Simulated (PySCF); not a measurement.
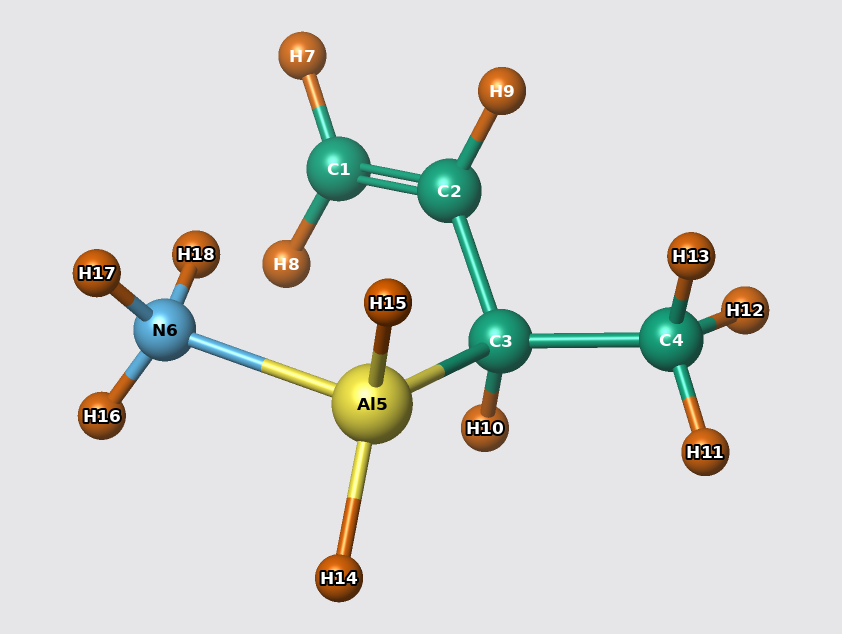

The computed structure is the end point of a GFN2-xTB optimisation. No frequency run is at hand to confirm it as a minimum. Method: B3LYP/pcJ-1 indirect spin-spin coupling, non-relativistic, gas phase (PySCF 2.14.0). Isotopes: 27Al, 13C, 1H, 15N.

Give the spin–spin coupling constants of these pairs, with the number of bonds between them: Al5/N6, N6/H18, C3/N6, N6/H14, C2/N6.

| pair | bonds apart | J (Hz) |
| --- | --- | --- |
| Al5, N6 | 1 | 1.9 |
| N6, H18 | 1 | −67.9 |
| C3, N6 | 2 | −1.0 |
| N6, H14 | 2 | −7.3 |
| C2, N6 | 3 | −0.7 |

The geometry is semi-empirical. Around Al such bond lengths and angles can be off by a tenth of an ångström or more and by several degrees, and values that hang on the shape move with them.

Cost: the B3LYP/pcJ-1 indirect spin-spin coupling run behind this (18 atoms in its input) took 2.8 min on one thread of Arm Neoverse N1, with a peak memory of 1.2 GiB. The host was shared with other jobs, which can slow a run.
